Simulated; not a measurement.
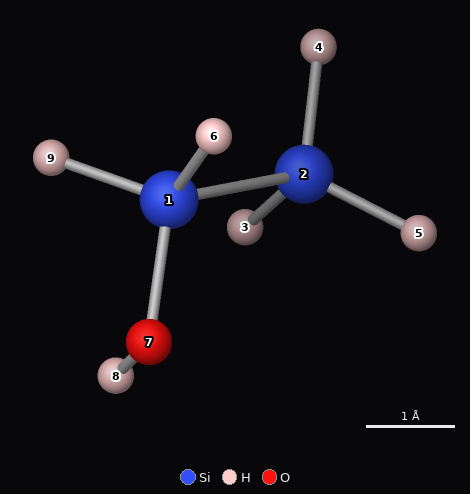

The structure as given in the input (ball-and-stick view, seen at a tilt; atoms are numbered from 1 in the order of the input).

**Molecular dynamics of Si₂H₆O (part 1 of 2)**

The run: molecular dynamics of Si₂H₆O. Method and program: RKS PBE-D4/6-31G*.

One setting was made poor on purpose. It belongs to a series of runs on one base structure; here: dynamics from the last frame of an earlier run. Figures and captions count atoms from 1; the log counts them from 0 in places.

## The input
```yaml
crystal:
  periodic: [false, false, false]
  atoms:
    - { symbol: Si, position_ang: [0.214173, -0.053466, -0.116672] }
    - { symbol: Si, position_ang: [-0.097069, 0.063116, 2.204899] }
    - { symbol: H, position_ang: [-1.577494, -0.193575, 2.398511] }
    - { symbol: H, position_ang: [0.473071, -1.13208, 3.019669] }
    - { symbol: H, position_ang: [0.259069, 1.384493, 2.81098] }
    - { symbol: H, position_ang: [1.70574, 0.025222, -0.410804] }
    - { symbol: O, position_ang: [-0.585275, 1.196991, -0.920075] }
    - { symbol: H, position_ang: [-1.518729, 1.053623, -0.7474] }
    - { symbol: H, position_ang: [-0.418487, -1.307639, -0.649488] }
basis:
  gaussian: { orbitals: "6-31G*" }
hamiltonian:
  xc: pbe
  dispersion: d4
md:
  timestep: 2.5
  n_steps: 40
  ensemble: nvt_langevin
  temperature: 300.0
  initial_velocities: maxwell_boltzmann
  seed: 702728
  friction: 0.001
```

Hardware: 1 thread of AMD EPYC (Zen 3), 32 GiB of memory available, shared host.

Launched with:
```bash
dft run input.yaml --threads 1 --pin off --max-ram 2048MiB --backend cpu --events-out ev --progress --plain --runs-dir out
```

## Output
```
Engine: dft, x86_64-unknown-linux-gnu
Functional definition: PBE
  parameter kappa = 0.804
  parameter beta = 0.06672455060314922
  exchange = pbe_x(kappa = kappa, mu = beta*pi^2/3)
  correlation = pbe_c(beta = beta)
819 factors; their error is unknown
mean field evaluation 1: about -17883.6299 eV, gradient 5.2e1 eV
mean field evaluation 2: about -17853.4406 eV, gradient 1.3e2 eV
mean field evaluation 4: about -17888.5724 eV, gradient 4.4e0 eV
mean field evaluation 8: about -17888.6424 eV, gradient 5.8e-2 eV
mean field evaluation 16: about -17888.5680 eV, gradient 5.5e-5 eV
mean field -17888.56796488 eV, -657.3927474025 hartree, gradient 5.5e-5 eV, S^2 0.000000; 0 other end points of the search recorded, 0 dependent functions left out
the calculation of the forces begins
reference -17888.56800233 eV, -657.3927487786 hartree; 21, 21 occupied and 44, 44 virtual orbitals, 819 factors
md step     0: t =     0.00 fs  T =   266.7 K  F+E_penalty+E_count = -17888.72721609 eV  E_kin = 0.310224 eV  (24 SCF iters)
these checks for a lower state are left out or cut short: starts, cluster_reference, orbital_swaps, neighbouring_geometries, increment
819 factors; their error is unknown
mean field -17888.48591588 eV, -657.3897321572 hartree, gradient 8.3e-5 eV, S^2 0.000000; 0 other end points of the search recorded, 0 dependent functions left out
[... from here on the field's lines of each further geometry are left out, up to the last ...]
md step     1: t =     2.50 fs  T =   225.3 K  F+E_penalty+E_count = -17888.64628237 eV  E_kin = 0.262129 eV  (23 SCF iters, 5 dispersion substeps)
md step     2: t =     5.00 fs  T =   230.2 K  F+E_penalty+E_count = -17888.64099038 eV  E_kin = 0.267814 eV  (23 SCF iters, 5 dispersion substeps)
md step     3: t =     7.50 fs  T =   281.5 K  F+E_penalty+E_count = -17888.73691570 eV  E_kin = 0.327430 eV  (23 SCF iters, 5 dispersion substeps)
md step     4: t =    10.00 fs  T =   187.7 K  F+E_penalty+E_count = -17888.62105103 eV  E_kin = 0.218322 eV  (23 SCF iters, 5 dispersion substeps)
md step     5: t =    12.50 fs  T =   191.2 K  F+E_penalty+E_count = -17888.65001297 eV  E_kin = 0.222410 eV  (23 SCF iters, 5 dispersion substeps)
md step     6: t =    15.00 fs  T =   221.3 K  F+E_penalty+E_count = -17888.70094151 eV  E_kin = 0.257412 eV  (22 SCF iters, 5 dispersion substeps)
md step     7: t =    17.50 fs  T =   132.7 K  F+E_penalty+E_count = -17888.57248499 eV  E_kin = 0.154363 eV  (23 SCF iters, 5 dispersion substeps)
md step     8: t =    20.00 fs  T =   154.2 K  F+E_penalty+E_count = -17888.59424555 eV  E_kin = 0.179401 eV  (22 SCF iters, 5 dispersion substeps)
md step     9: t =    22.50 fs  T =   202.5 K  F+E_penalty+E_count = -17888.68695562 eV  E_kin = 0.235634 eV  (23 SCF iters, 5 dispersion substeps)
md step    10: t =    25.00 fs  T =   132.5 K  F+E_penalty+E_count = -17888.53459535 eV  E_kin = 0.154129 eV  (23 SCF iters, 5 dispersion substeps)
md step    11: t =    27.50 fs  T =   196.4 K  F+E_penalty+E_count = -17888.63306426 eV  E_kin = 0.228511 eV  (23 SCF iters, 5 dispersion substeps)
md step    12: t =    30.00 fs  T =   232.1 K  F+E_penalty+E_count = -17888.72002204 eV  E_kin = 0.270037 eV  (23 SCF iters, 5 dispersion substeps)
md step    13: t =    32.50 fs  T =   173.9 K  F+E_penalty+E_count = -17888.57012994 eV  E_kin = 0.202313 eV  (26 SCF iters, 5 dispersion substeps)
md step    14: t =    35.00 fs  T =   239.3 K  F+E_penalty+E_count = -17888.58822352 eV  E_kin = 0.278383 eV  (26 SCF iters, 5 dispersion substeps)
md step    15: t =    37.50 fs  T =   316.0 K  F+E_penalty+E_count = -17888.75372049 eV  E_kin = 0.367639 eV  (23 SCF iters, 5 dispersion substeps)
md step    16: t =    40.00 fs  T =   244.5 K  F+E_penalty+E_count = -17888.33344033 eV  E_kin = 0.284435 eV  (26 SCF iters, 5 dispersion substeps)
md step    17: t =    42.50 fs  T =   371.5 K  F+E_penalty+E_count = -17888.04164479 eV  E_kin = 0.432150 eV  (28 SCF iters, 5 dispersion substeps)
md step    18: t =    45.00 fs  T =   338.5 K  F+E_penalty+E_count = -17887.98395776 eV  E_kin = 0.393810 eV  (23 SCF iters, 5 dispersion substeps)
md step    19: t =    47.50 fs  T =   182.9 K  F+E_penalty+E_count = -17888.21744685 eV  E_kin = 0.212736 eV  (28 SCF iters, 5 dispersion substeps)
md step    20: t =    50.00 fs  T =   257.2 K  F+E_penalty+E_count = -17888.60662127 eV  E_kin = 0.299261 eV  (24 SCF iters, 5 dispersion substeps)
md step    21: t =    52.50 fs  T =   262.1 K  F+E_penalty+E_count = -17888.57402414 eV  E_kin = 0.304917 eV  (23 SCF iters, 5 dispersion substeps)
md step    22: t =    55.00 fs  T =   210.6 K  F+E_penalty+E_count = -17888.51728067 eV  E_kin = 0.245024 eV  (27 SCF iters, 5 dispersion substeps)
md step    23: t =    57.50 fs  T =   263.5 K  F+E_penalty+E_count = -17888.65665558 eV  E_kin = 0.306593 eV  (26 SCF iters, 5 dispersion substeps)
md step    24: t =    60.00 fs  T =   223.2 K  F+E_penalty+E_count = -17888.60539943 eV  E_kin = 0.259645 eV  (23 SCF iters, 5 dispersion substeps)
md step    25: t =    62.50 fs  T =   132.3 K  F+E_penalty+E_count = -17888.35010530 eV  E_kin = 0.153954 eV  (26 SCF iters, 5 dispersion substeps)
md step    26: t =    65.00 fs  T =   191.6 K  F+E_penalty+E_count = -17888.29127410 eV  E_kin = 0.222948 eV  (26 SCF iters, 5 dispersion substeps)
md step    27: t =    67.50 fs  T =   277.2 K  F+E_penalty+E_count = -17888.44802261 eV  E_kin = 0.322421 eV  (23 SCF iters, 5 dispersion substeps)
md step    28: t =    70.00 fs  T =   309.9 K  F+E_penalty+E_count = -17887.78693878 eV  E_kin = 0.360522 eV  (29 SCF iters, 5 dispersion substeps)
md step    29: t =    72.50 fs  T =  1229.4 K  F+E_penalty+E_count = -17886.97149016 eV  E_kin = 1.430239 eV  (28 SCF iters, 5 dispersion substeps)
md step    30: t =    75.00 fs  T =   251.5 K  F+E_penalty+E_count = -17885.86173147 eV  E_kin = 0.292625 eV  (27 SCF iters, 11 dispersion substeps)
md step    31: t =    77.50 fs  T =   513.4 K  F+E_penalty+E_count = -17886.13441571 eV  E_kin = 0.597229 eV  (24 SCF iters, 11 dispersion substeps)
md step    32: t =    80.00 fs  T =  2065.6 K  F+E_penalty+E_count = -17888.13420566 eV  E_kin = 2.403039 eV  (28 SCF iters, 11 dispersion substeps)
md step    33: t =    82.50 fs  T = 111554.0 K  F+E_penalty+E_count = -17870.18484602 eV  E_kin = 129.775287 eV  (52 SCF iters, 11 dispersion substeps)
md step    34: t =    85.00 fs  T = 513682.6 K  F+E_penalty+E_count = -17882.16202880 eV  E_kin = 597.587456 eV  (54 SCF iters, 67 dispersion substeps)
md step    35: t =    87.50 fs  T = 510493.8 K  F+E_penalty+E_count = -17881.66683545 eV  E_kin = 593.877835 eV  (44 SCF iters, 121 dispersion substeps)
md step    36: t =    90.00 fs  T = 506475.9 K  F+E_penalty+E_count = -17880.34294661 eV  E_kin = 589.203710 eV  (36 SCF iters, 121 dispersion substeps)
md step    37: t =    92.50 fs  T = 502721.8 K  F+E_penalty+E_count = -17878.79480176 eV  E_kin = 584.836353 eV  (228 SCF iters, 121 dispersion substeps)
md step    38: t =    95.00 fs  T = 498576.6 K  F+E_penalty+E_count = -17877.69300687 eV  E_kin = 580.014046 eV  (43 SCF iters, 121 dispersion substeps)
md step    39: t =    97.50 fs  T = 495163.3 K  F+E_penalty+E_count = -17877.05873462 eV  E_kin = 576.043251 eV  (47 SCF iters, 121 dispersion substeps)
the calculation of the forces begins
reference -17876.34415570 eV, -656.9435307007 hartree; 21, 21 occupied and 44, 44 virtual orbitals, 819 factors
819 factors; their error is unknown
mean field evaluation 384: about -17871.7402 eV, gradient 3.1e1 eV
mean field evaluation 416: about -17876.2931 eV, gradient 4.4e0 eV
mean field evaluation 448: about -17876.3114 eV, gradient 2.1e-1 eV
mean field -17876.34410462 eV, -656.9435288236 hartree, gradient 2.1e-6 eV, S^2 0.000000; 9 other end points of the search recorded, 0 dependent functions left out
the calculation of the forces begins
reference -17876.34415570 eV, -656.9435307007 hartree; 21, 21 occupied and 44, 44 virtual orbitals, 819 factors
md step    40: t =   100.00 fs  T = 492154.5 K  F+E_penalty+E_count = -17876.47704424 eV  E_kin = 572.543050 eV  (418 SCF iters, 121 dispersion substeps)
```

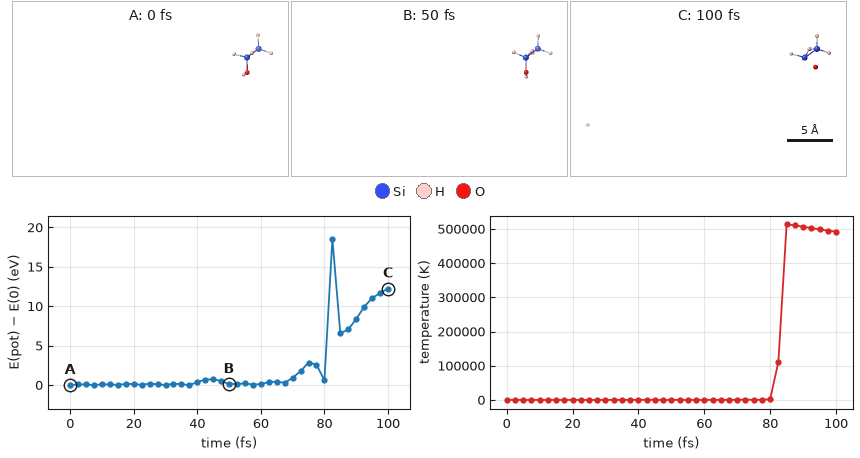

Frames of the molecular dynamics (ball-and-stick, seen at a tilt) above the curves, on which the letters mark them. The trajectory kept here has 41 frames over 100 fs. The temperature starts at 267 K, ranges from 132 to 513683 K and averages 173191 K over the second half. The potential energy ends 12.250 eV above its first value. After an unweighted best fit of the last frame on the first, the root-mean-square displacement is 17.55 Å, and H8 has moved furthest (49.24 Å).

```
Total energy: -17876.47709532 eV, -656.9484161415 hartree
Atom 0 at     0.165541     0.094106    -0.211414 Å, force    -0.231371    -0.036950     0.182410 eV/Å
Atom 1 at     0.025492     0.024487     2.189501 Å, force     0.129294    -0.330632    -0.569022 eV/Å
Atom 2 at    -1.319294    -0.415274     2.528521 Å, force    -0.823442    -0.290685     0.255784 eV/Å
Atom 3 at     0.985794    -1.146064     2.415397 Å, force    -0.213904     0.421350    -0.051228 eV/Å
Atom 4 at     0.325834     1.166004     3.069181 Å, force     0.296611     0.436282     0.035764 eV/Å
Atom 5 at     1.490075    -0.388974    -0.096421 Å, force     1.839270    -0.623990    -0.416791 eV/Å
Atom 6 at     2.525885     1.730626    -1.834207 Å, force    -1.047466    -0.461450     0.531542 eV/Å
Atom 7 at   -54.556640    -8.850349    16.762015 Å, force     0.000002     0.000003    -0.000005 eV/Å
Atom 8 at    -0.566011    -1.111744    -0.866563 Å, force     0.051005     0.886073     0.031545 eV/Å
Dipole moment:    -0.559917    -0.358541     0.596104 e Å
```

## Trajectory as extended XYZ (Å, eV, eV/Å), 41 frames, from step=0 to step=40
```
9
Properties=species:S:1:pos:R:3:forces:R:3 step=0 time_fs=0.0 energy=-17888.72722 temperature=266.7
Si    0.2142   -0.0535   -0.1167    0.5260  -0.0464  -0.0764
Si   -0.0971    0.0631    2.2049   -0.3841  -1.0131   0.4736
H    -1.5775   -0.1936    2.3985    0.0334   0.2901   0.0190
H     0.4731   -1.1321    3.0197    0.0451   0.6943  -0.4683
H     0.2591    1.3845    2.8110    0.0688   0.0041   0.0499
H     1.7057    0.0252   -0.4108   -0.4466  -0.0048  -0.1502
O    -0.5853    1.1970   -0.9201    0.9287   0.2228   0.0634
H    -1.5187    1.0536   -0.7474   -1.0150   0.1688  -0.0566
H    -0.4185   -1.3076   -0.6495    0.2437  -0.3158   0.1456
9
Properties=species:S:1:pos:R:3:forces:R:3 step=1 time_fs=2.5 energy=-17888.64628 temperature=225.3
Si    0.2061   -0.0456   -0.1177    2.0145  -0.0578   0.2829
Si   -0.0964    0.0590    2.2035   -0.7437  -0.2869   0.4119
H    -1.6116   -0.2208    2.3983    0.5912   0.3846  -0.0026
H     0.5112   -1.1189    2.9548    0.1211   0.3598  -0.1938
H     0.2894    1.3976    2.8238   -0.1192  -0.4025  -0.0830
H     1.7814    0.0242   -0.4389   -1.5280  -0.0820   0.0761
O    -0.5790    1.1907   -0.9206   -0.1069   0.2787  -0.0706
H    -1.5218    1.0431   -0.7148   -0.3061   0.3583  -0.2329
H    -0.4260   -1.3221   -0.5244    0.0771  -0.5522  -0.1881
9
Properties=species:S:1:pos:R:3:forces:R:3 step=2 time_fs=5.0 energy=-17888.64099 temperature=230.2
Si    0.2021   -0.0386   -0.1180    2.0119  -0.6186   0.6379
Si   -0.0971    0.0545    2.2032   -0.8067   0.4861   0.0179
H    -1.6117   -0.2254    2.3979    0.6193   0.3355   0.0493
H     0.5606   -1.0866    2.8788    0.3205  -0.2306   0.1996
H     0.3129    1.3893    2.8306   -0.1994  -0.4648  -0.0756
H     1.7657    0.0154   -0.4603   -1.4567  -0.0741   0.0824
O    -0.5733    1.1860   -0.9216   -1.5047   0.2726  -0.0979
H    -1.5430    1.0518   -0.6967    0.8730   0.5114  -0.4786
H    -0.4271   -1.3691   -0.4060    0.1429  -0.2176  -0.3350
9
Properties=species:S:1:pos:R:3:forces:R:3 step=3 time_fs=7.5 energy=-17888.73692 temperature=281.5
Si    0.2024   -0.0329   -0.1167    0.6546  -1.2542   1.0507
Si   -0.0990    0.0511    2.2031   -0.2344   0.6413  -0.3205
H    -1.5739   -0.2098    2.3978    0.0691   0.1426   0.1786
H     0.6297   -1.0666    2.8187    0.3121  -0.4453   0.3124
H     0.3281    1.3560    2.8322   -0.1502  -0.1564   0.0793
H     1.6617    0.0021   -0.4760   -0.1801  -0.0182  -0.1773
O    -0.5738    1.1829   -0.9231   -0.1554   0.4086  -0.5646
H    -1.5143    1.0896   -0.7093   -0.5824   0.3311  -0.1286
H    -0.4141   -1.4297   -0.3057    0.2667   0.3506  -0.4301
9
Properties=species:S:1:pos:R:3:forces:R:3 step=4 time_fs=10.0 energy=-17888.62105 temperature=187.7
Si    0.2045   -0.0300   -0.1135   -1.5985  -1.4489   1.6228
Si   -0.1014    0.0495    2.2025    0.9280   0.1153  -0.3650
H    -1.5308   -0.1883    2.4061   -0.7095  -0.1010   0.3190
H     0.7140   -1.0736    2.7818   -0.1125  -0.0447   0.0880
H     0.3341    1.3186    2.8396   -0.0393   0.2419   0.2619
H     1.5491   -0.0131   -0.5009    1.9604   0.0490  -0.7151
O    -0.5747    1.1809   -0.9270    0.1226   0.3527  -0.6966
H    -1.5166    1.1468   -0.7321   -0.7820   0.2394   0.0018
H    -0.3795   -1.4693   -0.2328    0.2308   0.5962  -0.5169
9
Properties=species:S:1:pos:R:3:forces:R:3 step=5 time_fs=12.5 energy=-17888.65001 temperature=191.2
Si    0.2041   -0.0299   -0.1077   -0.9901  -1.0732   1.2706
Si   -0.1017    0.0484    2.2010    1.3920  -0.2454  -0.1363
H    -1.5275   -0.1749    2.4332   -0.7063  -0.2017   0.3046
H     0.7881   -1.0845    2.7504   -0.5272   0.3217  -0.0848
H     0.3359    1.2974    2.8635   -0.0001   0.3415   0.2800
H     1.5595   -0.0253   -0.5649    1.2292   0.0800  -0.4379
O    -0.5744    1.1804   -0.9333   -1.6595   0.3623  -0.3932
H    -1.5625    1.2170   -0.7543    1.2225   0.0242  -0.2291
H    -0.3314   -1.4725   -0.1929    0.0395   0.3906  -0.5738
9
Properties=species:S:1:pos:R:3:forces:R:3 step=6 time_fs=15.0 energy=-17888.70094 temperature=221.3
Si    0.2019   -0.0318   -0.0997    0.8808  -0.2038   0.1325
Si   -0.0988    0.0470    2.1987    0.7734  -0.0496   0.3378
H    -1.5659   -0.1734    2.4754    0.1498  -0.1446   0.0936
H     0.8300   -1.0753    2.7131   -0.6171   0.3046  -0.0556
H     0.3350    1.2956    2.9043   -0.0697   0.0792   0.0710
H     1.6473   -0.0342   -0.6552   -0.7429   0.1100   0.3915
O    -0.5793    1.1825   -0.9404   -0.1301   0.0658  -0.4734
H    -1.5359    1.2880   -0.7905   -0.0263  -0.0408   0.0858
H    -0.2849   -1.4518   -0.1896   -0.2179  -0.1209  -0.5831
9
Properties=species:S:1:pos:R:3:forces:R:3 step=7 time_fs=17.5 energy=-17888.57249 temperature=132.7
Si    0.2014   -0.0342   -0.0920    1.3537   0.5432  -0.7322
Si   -0.0942    0.0454    2.1963   -0.0286   0.4926   0.7213
H    -1.5974   -0.1801    2.5207    0.7949  -0.0849  -0.1262
H     0.8344   -1.0489    2.6738   -0.3463  -0.0741   0.1400
H     0.3303    1.2983    2.9501   -0.1379  -0.2223  -0.2007
H     1.6893   -0.0387   -0.7242   -1.4060   0.1380   0.8158
O    -0.5836    1.1863   -0.9486    1.3885  -0.4042  -0.4561
H    -1.5093    1.3543   -0.8213   -1.2488   0.0767   0.3421
H    -0.2543   -1.4377   -0.2233   -0.3695  -0.4651  -0.5040
9
Properties=species:S:1:pos:R:3:forces:R:3 step=8 time_fs=20.0 energy=-17888.59425 temperature=154.2
Si    0.2039   -0.0352   -0.0865    0.6050   0.4552  -1.1456
Si   -0.0899    0.0446    2.1954   -0.4720   0.9117   0.7743
H    -1.5837   -0.1915    2.5595    0.7947  -0.0845  -0.2263
H     0.8179   -1.0275    2.6428    0.0859  -0.5593   0.3721
H     0.3208    1.2885    2.9851   -0.1088  -0.2771  -0.3385
H     1.6440   -0.0376   -0.7442   -1.0015   0.1703   0.7850
O    -0.5827    1.1891   -0.9580   -1.1026   0.1393  -0.0251
H    -1.5557    1.4211   -0.8271    1.4722  -0.6174   0.0718
H    -0.2475   -1.4522   -0.2899   -0.2728  -0.1381  -0.2677
9
Properties=species:S:1:pos:R:3:forces:R:3 step=9 time_fs=22.5 energy=-17888.68696 temperature=202.5
Si    0.2083   -0.0350   -0.0836   -1.2701   0.1076  -1.0944
Si   -0.0865    0.0461    2.1961   -0.0998   0.6780   0.6268
H    -1.5243   -0.2104    2.5873    0.1552  -0.1543  -0.1614
H     0.8053   -1.0378    2.6330    0.2058  -0.5876   0.3861
H     0.3063    1.2655    3.0025    0.0235  -0.0521  -0.2795
H     1.5378   -0.0263   -0.7180    0.5691   0.1870   0.1883
O    -0.5870    1.1931   -0.9673    0.4359  -0.3290  -0.0008
H    -1.5159    1.4495   -0.8238    0.0582  -0.2994   0.2710
H    -0.2590   -1.4771   -0.3747   -0.0778   0.4498   0.0639
9
Properties=species:S:1:pos:R:3:forces:R:3 step=10 time_fs=25.0 energy=-17888.53460 temperature=132.5
Si    0.2100   -0.0347   -0.0828   -3.1384  -0.0038  -0.7417
Si   -0.0828    0.0490    2.1985    0.8832  -0.1481   0.3884
H    -1.4550   -0.2405    2.6042   -0.7797  -0.2742   0.0361
H     0.8043   -1.0799    2.6438   -0.0499  -0.0826   0.1732
H     0.2927    1.2412    3.0034    0.1932   0.3236  -0.0693
H     1.4666   -0.0036   -0.6797    2.3111   0.2075  -0.5527
O    -0.5911    1.1969   -0.9768    2.3405  -0.9705  -0.1415
H    -1.4756    1.4576   -0.8027   -1.8070   0.2769   0.5918
H    -0.2758   -1.4750   -0.4566    0.0471   0.6713   0.3158
9
Properties=species:S:1:pos:R:3:forces:R:3 step=11 time_fs=27.5 energy=-17888.63306 temperature=196.4
Si    0.2047   -0.0344   -0.0829   -1.7062   0.2413  -1.3790
Si   -0.0769    0.0509    2.2023    1.0602  -0.8499   0.4100
H    -1.4317   -0.2877    2.6205   -0.8542  -0.2041   0.0455
H     0.8011   -1.1240    2.6612   -0.2448   0.3798  -0.0134
H     0.2904    1.2375    2.9985    0.2447   0.4628   0.0424
H     1.5324    0.0287   -0.6733    0.9324   0.1312   0.0696
O    -0.5875    1.1976   -0.9870   -1.3889   0.2557   0.7105
H    -1.5425    1.4795   -0.7468    1.8989  -0.8053  -0.2682
H    -0.2897   -1.4316   -0.5192    0.0580   0.3885   0.3827
9
Properties=species:S:1:pos:R:3:forces:R:3 step=12 time_fs=30.0 energy=-17888.72002 temperature=232.1
Si    0.1955   -0.0332   -0.0850    0.3719   0.9746  -1.8912
Si   -0.0689    0.0506    2.2066    0.2187  -0.9585   0.7787
H    -1.4584   -0.3467    2.6391   -0.0179   0.1349  -0.1866
H     0.7834   -1.1414    2.6744   -0.1668   0.4593  -0.0550
H     0.3028    1.2614    2.9975    0.1178   0.1558  -0.1098
H     1.6524    0.0681   -0.6653   -0.8605  -0.0542   0.7221
O    -0.5901    1.1987   -0.9951    0.0676  -0.2362   0.5306
H    -1.4956    1.4513   -0.7080    0.3278  -0.2200  -0.0229
H    -0.3001   -1.3674   -0.5566   -0.0587  -0.2557   0.2343
```

The PBE-D4/6-31G* dynamics run behind this (9 atoms in its input) took 95 s on one thread of AMD EPYC 7R43 (Zen 3). The machine was shared with other jobs. The program was a development build.
